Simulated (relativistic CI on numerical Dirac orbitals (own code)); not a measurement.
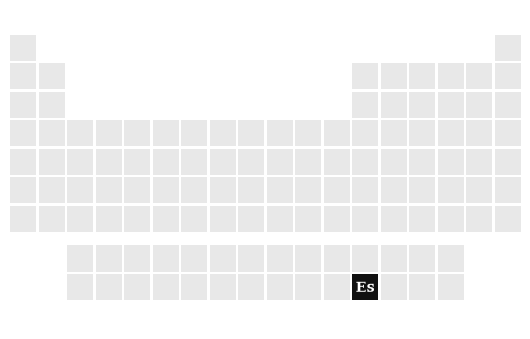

Fig. 1: The place of einsteinium in the periodic table.

# Relativistic CI calculation, with input and output: Es⁺

System: Es⁺.
Method: Dirac-Coulomb-Breit CI, KLI orbitals optimised for each configuration, model QED (radiative potential, 1s self-energy scaled to tabulated hydrogen-like ionisation energies), numerical settings as typed (relativistic CI on numerical Dirac orbitals, in-house).

Input:
```
atom Es  Z=99  charge=1  electrons=98
nucleus A=252  rms_radius_fm=5.8505
hamiltonian dirac-coulomb  breit=on  qed=on  c_scale=2
orbitals kli  potential=per-configuration
slater_scale 1
correlation none
mixing on
grid step=0.0125 r_max=196.9
scf mixing=0.9 start=green max_iterations=20 tolerance=2e-08 node_fill=0.05
configurations
  [Rn] 5f11 7s
  [Rn] 5f10 7s2
  [Rn] 5f12
  [Rn] 5f11 8s
  [Rn] 5f10 8s2
end
```

Launched within a batch (the task file carries these settings):
```bash
python <driver script> task.json out
```

The program writes its results to a structured record and prints no log; tables and figures of this report are taken from that record.

Outcome:

```
quantity                      value
 outcome              not converged
hardware  1 CPU thread, shared host
CPU time                     0.62 s
```

What went wrong:

The run did not meet its convergence test, so its last values are not results. Caveats: SCF of 1s2 2s2 2p6 3s2 3p6 3d10 4s2 4p6 4d10 4f14 5s2 5p6 5d10 5f11 6s2 6p6 8s did not converge.
